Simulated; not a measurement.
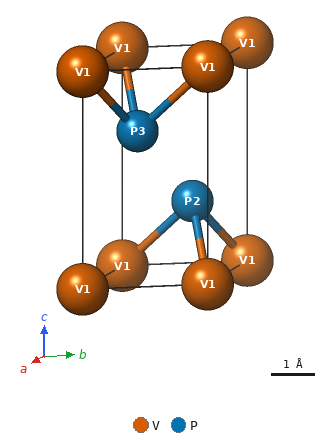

Fig. 1: The input geometry (ball-and-stick view of the cell of the calculation, seen slightly off an axis; atoms are numbered from 1 in the order of the input). An atom can appear more than once, as a periodic image.

## Single-point calculation, with input and output: VP2

System: VP2 (P-3m1, 3 atoms in the cell).
Method: DFT, PBE, plane waves, PAW, spin-polarised.

The structure was built on a prototype by a generator; it need not be a known phase. Figures and captions count atoms from 1; the log counts them from 0 in places.

**Input file**
```yaml
crystal:
  lattice:
    - [3.002005007833, 0.0, 0.0]
    - [-1.501002503916, 2.599812599071, 0.0]
    - [0.0, 0.0, 5.2146020184]
  atoms:
    - { symbol: V, position: [0.0, 0.0, 0.0], spin: 1.0 }
    - { symbol: P, position: [0.3333333333333, 0.6666666666667, 0.3173646707] }
    - { symbol: P, position: [0.6666666666667, 0.3333333333333, 0.6826353293] }
basis:
  ecutwfc: 420
  ecutrho_ratio: 4
kpoints:
  mp_grid: { grid: [12, 12, 8], shift: [0.5, 0.5, 0.5] }
hamiltonian:
  xc: pbe
scf:
  occupations: { method: gaussian, width: 0.05 }
  mixing: { algorithm: broyden, beta: 0.2 }
  lower_state_search: standard
output:
  forces: true
  stress: true
magnetization:
  spin_polarized: true
```

Run as:
```bash
dft run input.yaml --threads 2 --pin off --max-ram 2662MiB --backend cpu --events-out ev --progress --plain --runs-dir out
```

**Output**
```
Warning: crystal.symmetry: narrowed to the stabiliser of the k-point mesh — unitary ops 12 → 4; excluded 8 operations that carry a point of the 12×12×8 mesh (shift [0.5, 0.5, 0.5]) off the mesh (the run samples exactly the mesh kpoints.mp_grid names, as under crystal.symmetry.detect: false, and its converged state has the mesh's symmetry, not the crystal's; ε∞, the Born charges and the force constants of a linear response (`dielectric:` by the response, `phonons.method: dfpt`) are averaged over those of the crystal's operations that the state keeps within a tolerance, where `mesh_tensors`, `unaveraged_element` or `gamma_mean_max_change_ev_ang2` stands beside them; a row that `dielectric.field_direction` solves alone is averaged likewise, with nothing beside; a Γ-centred mesh of equal divisions is mapped onto itself by every operation and keeps the whole group, as does a half-shifted one under kpoints.further_shifts: images)
Engine: dft, aarch64-unknown-linux-gnu
Pseudopotentials: kind: paw
Pseudopotential: V, paw, valence charge 13, recommended cutoff 420 eV (normal), V.paw
Pseudopotential: P, paw, valence charge 5, recommended cutoff 420 eV (normal), P.paw
Functional definition: PBE
  parameter kappa = 0.804
  parameter beta = 0.06672455060314922
  exchange = pbe_x(kappa = kappa, mu = beta*pi^2/3)
  correlation = pbe_c(beta = beta)
Crystal: 3 atoms, lattice volume = 40.698 Å³
Basis set: ecut = 420 eV, 749 PW (Γ), exchange–correlation on 48×48×72 points (8 copies of the dense FFT grid, shifted against one another)
Bands: 16, of which v1, the nominal top of the filled ones, is band 12 counted from 1 (11 counted from 0)
Symmetry: 4 space group operations
k-points: 312 of 1152
Non-local potential: V, projectors of the file, l = 0: 3, l = 1: 2, l = 2: 3, l = 3: 1
Non-local potential: P, projectors of the file, l = 0: 2, l = 1: 2, l = 2: 2
PAW form: soft (Blöchl's): semilocal exchange-correlation on the pseudo side does not see the compensation charge
PAW one-centre angular grid: V, 590 points (default); XC on 64 Gauss nodes
PAW one-centre angular grid: P, 110 points (default); XC on 64 Gauss nodes
Initial density: superposition of atomic densities (chi_scale 0.1, normalization cell)
Starting moments: Σ|m| = 1 μB on 1 of 3 sites
Initial wavefunctions: pseudopotential atomic-orbital guess
Functional: x = pbe(κ = 0.804, μ = 0.2195149727645171), c = pbe(β = 0.06672455060314922)
SCF iter   1: F=—  HF=-4425.110763 eV  |F-HF|=—  |Δ(HF+E_count)|=         —  Δρ=5.98e-2 (↑5.98e-2 ↓2.99e-2)  dr2=1.60e0  dr2_m=5.25e-1  M=0.052 μB ∫|m|=0.168 μB  β_m=0.21  ethr=3.10e-3  ⟨swp⟩=5.3  Hψ=50109  notcnv=0
Mixer restart at iter 1: flushing history
preconditioner: auto → Kerker (q_TF=auto, 2.481 Å⁻¹)  [metal: Δε(μ)=0.003 eV  Ē_g=7.892 eV  σ=0.050 eV  W_gap=0.03  n_scr=10 (ndim 8)  ℏωp=22.5 eV  f_vac=0.000  D(μ)=1.22/eV (n_scr^D=2)]
spin=Collinear: Kerker preconditioning applied to the charge; magnetization (m = ρ↑ − ρ↓) channel mixes plain (no charge-response kernel on spin).
SCF iter   2: F=—  HF=-4424.616176 eV  |F-HF|=—  |Δ(HF+E_count)|=   4.95e-1  Δρ=4.22e-2 (↑4.22e-2 ↓2.90e-2)  dr2=1.08e0  dr2_m=3.40e-1  M=0.046 μB ∫|m|=0.147 μB  β_m=0.21  ethr=3.10e-3  ⟨swp⟩=2.0  Hψ=17529  notcnv=0  defer=223  κ⁻¹=1.0e0(r=1)
SCF iter   3: F=—  HF=-4424.463661 eV  |F-HF|=—  |Δ(HF+E_count)|=   1.53e-1  Δρ=2.60e-2 (↑1.90e-2 ↓2.60e-2)  dr2=8.92e-1  dr2_m=1.25e-1  M=0.037 μB ∫|m|=0.110 μB  β_m=0.20  ethr=3.10e-3  ⟨swp⟩=2.3  Hψ=14266  notcnv=0  defer=234  κ⁻¹=5.1e-3(r=2)
SCF iter   4: F=—  HF=-4424.541287 eV  |F-HF|=—  |Δ(HF+E_count)|=   7.76e-2  Δρ=1.77e-2 (↑1.19e-2 ↓1.77e-2)  dr2=2.09e-1  dr2_m=5.92e-3  M=-0.017 μB ∫|m|=0.018 μB  β_m=0.51  ethr=3.10e-3  ⟨swp⟩=3.4  Hψ=22211  notcnv=0  defer=236  κ⁻¹=3.3e-5(r=3)
SCF iter   5: F=—  HF=-4424.971307 eV  |F-HF|=—  |Δ(HF+E_count)|=   4.30e-1  Δρ=2.44e-2 (↑2.44e-2 ↓1.67e-2)  dr2=8.05e-1  dr2_m=7.69e-3  M=-0.021 μB ∫|m|=0.033 μB  β_m=0.80  ethr=9.10e-4  ⟨swp⟩=3.0  Hψ=26721  notcnv=0  defer=239  κ⁻¹=6.4e-6(r=4)
SCF iter   6: F=—  HF=-4424.749047 eV  |F-HF|=—  |Δ(HF+E_count)|=   2.22e-1  Δρ=3.14e-3 (↑3.14e-3 ↓2.02e-3)  dr2=5.42e-3  dr2_m=8.68e-4  M=-0.006 μB ∫|m|=0.018 μB  β_m=0.80  ethr=9.10e-4  ⟨swp⟩=2.3  Hψ=19701  notcnv=0  defer=237  κ⁻¹=2.3e-6(r=5)
SCF iter   7: F=—  HF=-4424.767127 eV  |F-HF|=—  |Δ(HF+E_count)|=   1.81e-2  Δρ=4.37e-3 (↑4.37e-3 ↓2.31e-3)  dr2=1.98e-2  dr2_m=6.38e-4  M=0.007 μB ∫|m|=0.011 μB  β_m=0.67  ethr=2.36e-5  ⟨swp⟩=2.0  Hψ=24320  notcnv=0  defer=236  κ⁻¹=2.1e-6(r=6)
SCF iter   8: F=—  HF=-4424.768552 eV  |F-HF|=—  |Δ(HF+E_count)|=   1.43e-3  Δρ=3.85e-3 (↑3.85e-3 ↓2.96e-3)  dr2=2.13e-2  dr2_m=2.75e-4  M=0.006 μB ∫|m|=0.015 μB  β_m=0.20  ethr=2.36e-5  ⟨swp⟩=2.4  Hψ=14488  notcnv=0  defer=236  κ⁻¹=1.4e-6(r=7)
SCF iter   9: F=—  HF=-4424.764146 eV  |F-HF|=—  |Δ(HF+E_count)|=   4.41e-3  Δρ=4.88e-4 (↑3.19e-4 ↓4.88e-4)  dr2=3.41e-4  dr2_m=1.37e-5  M=0.000 μB ∫|m|=0.006 μB  β_m=0.20  ethr=2.36e-5  ⟨swp⟩=2.0  Hψ=19353  notcnv=0  defer=236  κ⁻¹=5.6e-7(r=8)
SCF iter  10: F=—  HF=-4424.764500 eV  |F-HF|=—  |Δ(HF+E_count)|=   3.54e-4  Δρ=2.16e-4 (↑2.05e-4 ↓2.16e-4)  dr2=1.13e-5  dr2_m=1.09e-5  M=-0.000 μB ∫|m|=0.003 μB  β_m=0.30  ethr=1.48e-6  ⟨swp⟩=2.0  Hψ=12492  notcnv=0  defer=235  κ⁻¹=3.4e-7(r=8)
SCF iter  11: F=—  HF=-4424.764738 eV  |F-HF|=—  |Δ(HF+E_count)|=   2.38e-4  Δρ=1.11e-4 (↑1.11e-4 ↓1.05e-4)  dr2=2.65e-5  dr2_m=8.83e-7  M=-0.000 μB ∫|m|=0.001 μB  β_m=0.20  ethr=4.90e-8  ⟨swp⟩=2.0  Hψ=17161  notcnv=0  defer=235  κ⁻¹=8.4e-8(r=8)
SCF iter  12: F=—  HF=-4424.764746 eV  |F-HF|=—  |Δ(HF+E_count)|=   8.27e-6  Δρ=1.07e-4 (↑1.07e-4 ↓5.80e-5)  dr2=1.04e-5  dr2_m=5.73e-7  M=-0.000 μB ∫|m|=0.001 μB  β_m=0.20  ethr=4.90e-8  ⟨swp⟩=2.6  Hψ=15424  notcnv=0  defer=235  κ⁻¹=3.7e-8(r=8)
SCF iter  13: F=—  HF=-4424.764747 eV  |F-HF|=—  |Δ(HF+E_count)|=   7.86e-7  Δρ=1.82e-5 (↑1.23e-5 ↓1.82e-5)  dr2=2.53e-7  dr2_m=3.99e-8  M=0.000 μB ∫|m|=0.000 μB  β_m=0.20  ethr=4.52e-8  ⟨swp⟩=2.0  Hψ=17140  notcnv=0  defer=235  κ⁻¹=6.5e-8(r=8)
SCF iter  14: F=—  HF=-4424.764747 eV  |F-HF|=—  |Δ(HF+E_count)|=   8.54e-9  Δρ=1.25e-5 (↑9.88e-6 ↓1.25e-5)  dr2=7.10e-8  dr2_m=2.95e-8  M=0.000 μB ∫|m|=0.000 μB  β_m=0.25  ethr=1.10e-9  ⟨swp⟩=1.0  Hψ=9984  notcnv=0  defer=235  κ⁻¹=5.9e-8(r=8)
SCF iter  15: F=—  HF=-4424.764747 eV  |F-HF|=—  |Δ(HF+E_count)|=   6.14e-8  Δρ=3.01e-6 (↑2.15e-6 ↓3.01e-6)  dr2=9.84e-9  dr2_m=8.95e-10  M=0.000 μB ∫|m|=0.000 μB  β_m=0.23  ethr=3.09e-10  ⟨swp⟩=2.0  Hψ=16324  notcnv=0  defer=235  κ⁻¹=2.0e-8(r=8)
SCF iter  16: F=—  HF=-4424.764747 eV  |F-HF|=—  |Δ(HF+E_count)|=   4.25e-9  Δρ=1.91e-6 (↑1.45e-6 ↓1.91e-6)  dr2=1.29e-9  dr2_m=5.78e-10  M=0.000 μB ∫|m|=0.000 μB  β_m=0.22  ethr=4.28e-11  ⟨swp⟩=2.0  Hψ=11972  notcnv=0  defer=235  κ⁻¹=6.4e-9(r=8)
SCF iter  17: F=—  HF=-4424.764747 eV  |F-HF|=—  |Δ(HF+E_count)|=   2.72e-9  Δρ=1.13e-6 (↑8.76e-7 ↓1.13e-6)  dr2=7.26e-10  dr2_m=1.18e-10  M=0.000 μB ∫|m|=0.000 μB  β_m=0.20  ethr=5.61e-12  ⟨swp⟩=2.3  Hψ=16571  notcnv=0  defer=235  κ⁻¹=2.4e-7(r=8)
SCF iter  18: F=—  HF=-4424.764747 eV  |F-HF|=—  |Δ(HF+E_count)|=   7.04e-9  Δρ=2.29e-6 (↑2.20e-6 ↓2.29e-6)  dr2=1.58e-8  dr2_m=8.60e-11  M=-0.000 μB ∫|m|=0.000 μB  β_m=0.20  ethr=3.15e-12  ⟨swp⟩=1.0  Hψ=23157  notcnv=0  κ⁻¹=2.0e-7(r=8)
SCF iter  19: F=—  HF=-4424.764747 eV  |F-HF|=—  |Δ(HF+E_count)|=   1.55e-9  Δρ=3.93e-7 (↑3.93e-7 ↓3.76e-7)  dr2=8.18e-12  dr2_m=5.12e-11  M=0.000 μB ∫|m|=0.000 μB  β_m=0.20  ethr=3.15e-12  ⟨swp⟩=2.9  Hψ=20778  notcnv=0  κ⁻¹=2.3e-8(r=8)
SCF iter  20: F=-4424.764747 eV  HF=-4424.764747 eV  |F-HF|=2.14e-10  |Δ(HF+E_count)|=  1.29e-10  Δρ=3.67e-7 (↑3.58e-7 ↓3.67e-7)  dr2=2.88e-10  dr2_m=1.86e-11  M=0.000 μB ∫|m|=0.000 μB  ethr=1.00e-12  ⟨swp⟩=2.0  Hψ=19642  notcnv=0
SCF 1 converged in 20 iterations: F = -4424.764747 eV  dr2 = 2.88e-10
  greatest PAW one-centre occupation: 1.000 electrons in one spin orbital (limit 2), on the V atom at site 0 (counted from 0), in its partial waves of l = 0
```

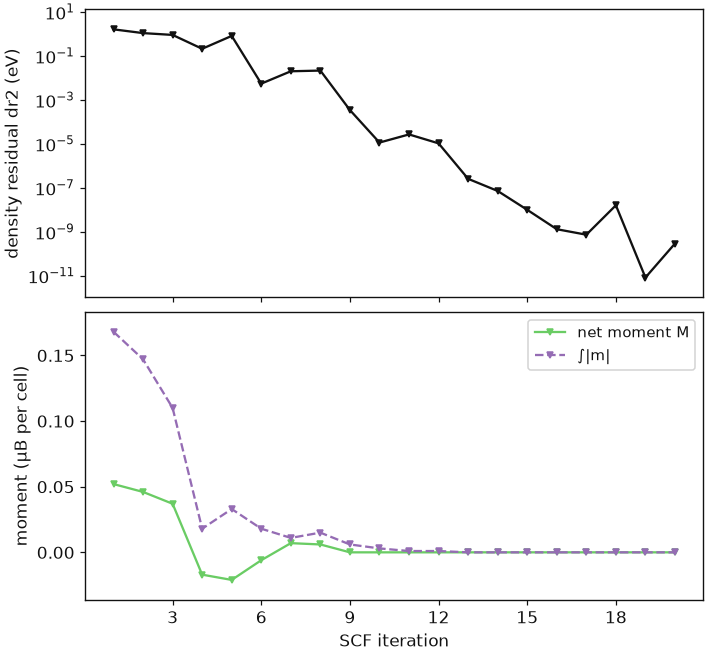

Fig. 2: Convergence of the self-consistent field: density residual dr2 and magnetic moment against the SCF iteration. The residual falls unevenly and jumps up by a factor of two or more 5 times on the way down. The net moment stays at 0.0 μB per cell, and ∫|m| falls to zero.

```
WARN: the starting moments were not kept: the SCF closed with an absolute magnetisation of 4.0e-6 μB, where they sum to 1 μB in size (1 site). That is at most 0.1 of that sum. Measured as dr2_m measures the in/out step, that magnetisation stands 2.0e-12 eV from none, at or under the dr2_threshold of 1.0e-7 eV: it is no larger than a step whose dr2_m would equal this threshold. The system may hold no moment; this SCF shows only that its start led to no more than that. To try another start: raise the starting moments (crystal.atoms[].spin, magnetization.per_species, magnetization.initial_magnetization, or on a non-collinear deck that types none of these the spinor_matrix: blocks that start its atoms; where the total moment is fixed, keep their sum and leave initial_magnetization as it is; typed ones take the place of any that the run laid by itself, positive ones on a crystal's lanthanoids without a Hubbard term where scf.initial_density.shell_occupations: [] is typed) or, if the notice of its spin-set hold's release reads "site moments contracting" or "site moments show no strong build", lengthen the hold (scf.mixing.spin_hold: { on: { confirm: 4 } }). Each may lead to a state that holds a moment. A second SCF, from the converged charge density, with the starting moments and any scf.initial_density.shell_occupations laid on it anew, would have followed, and was not run: the deck does not ask for one (magnetization.retry_lost_moments is false, the default). To let it run, set magnetization.retry_lost_moments: true and run the deck again, where that key's refused combinations let it; where memory then withholds it, that run's warning says so.
this state was not tested for a lower state beside it, because the mixer in use, unlike msr1, does not test its closes by its own steps (another_mixer; see scf.mixing.algorithm and scf.lower_state_search)
SCF converged after 20 iterations
Magnetization: 0.0000 μB (11.5000 up, 11.5000 down)
Absolute magnetization: 0.0000 μB (∫|ρ↑−ρ↓|, with the PAW one-centre terms)
Spin contamination: 0.0000 ħ² per cell (⟨S²⟩ above its minimum at these occupations)
Per-site moments (μB) at R_I (Å): [(-3.9433743573532437e-7, 0.9885212998802073), (3.3582850992792624e-7, 0.9885212998802075), (3.3582850989322446e-7, 0.9885212998802073)]
Free energy (F): -4424.764747 eV
Harris-Foulkes:  -4424.764747 eV  (|F-HF|=2.14e-10)
Internal energy: -4424.763054 eV  (E = F + TS)
E sigma→0 (E₀):  -4424.763901 eV
Entropy (-TS):   -0.001693 eV (-0.564 meV/atom)
Fermi energy:    13.142278 eV
--- Per-component energies (eV) ---
  E_band       = -124.802697
  E_kinetic    = 481.669933
  E_local      = -1440.929932  (includes V_loc(G=0)·N_el)
  E_nonlocal   = 20.666294
  E_hartree    = 658.749631
  E_xc         = -255.737235
  E_vxc        = -290.217158  (∫ρ·V_xc dr)
  E_paw        = -2251.680011  (= ΣΔE_a)
  E_vpaw       = -213.492167  (= ΣTr[D̂ρ^β])
  E_aug_tail   = 0.000281  (compensation charges beyond the density's cutoff)
  E_ewald      = -1637.502015
  E_smearing   = -0.001693  (= −TS)
  E_closure    = 0.000000  (closes the sum)
  Σ components = -4424.764747   (vs F -4424.764747, Δ=0.00e0)
--- Forces (eV/Å), atoms counted from 1 ---
  atom   1  V      0.00000000     0.00000000     0.00000000
  atom   2  P      0.00232800    -0.00134407    -0.02185595
  atom   3  P     -0.00232800     0.00134407     0.02185595
  max |Σ_I F_I| component: 3.47e-18 eV/Å
--- Stress (GPa, compression-positive) ---
        0.197486      -0.271413      -0.006084
       -0.271413      -0.115916       0.003513
       -0.006084       0.003513      -0.044255
  P = ⅓ Tr σ = 0.0124 GPa (0.124 kbar)
```

**Summary**

| quantity | value |
| --- | --- |
| outcome | converged |
| space group (tolerance 0.01 Å) | P-3m1 (164) |
| electrons treated | 23 |
| free energy | −4424.7647 eV |
| Fermi energy | 13.142 eV |
| net moment of the cell | 0.00 μB |
| integrated absolute moment | 0.00 μB |
| pressure | 0.01 GPa |
| largest force (length of the vector) | 0.022 eV/Å |
| hardware | 2 threads of Arm Neoverse V1, 24 GiB of memory available, shared host |
| wall time | 26 s (CPU time 51 s) |
| peak memory | 0.59 GiB |

**Notes**

Settings chosen away from the usual ones: kpoints.mp_grid.shift = [0.5, 0.5, 0.5], scf.mixing.algorithm = "broyden", scf.mixing.beta = 0.2, scf.lower_state_search = "standard". Warnings of the run: some starting moments were not kept; the state was not tested for a lower one; the k-point mesh lowers the symmetry that the run can use.
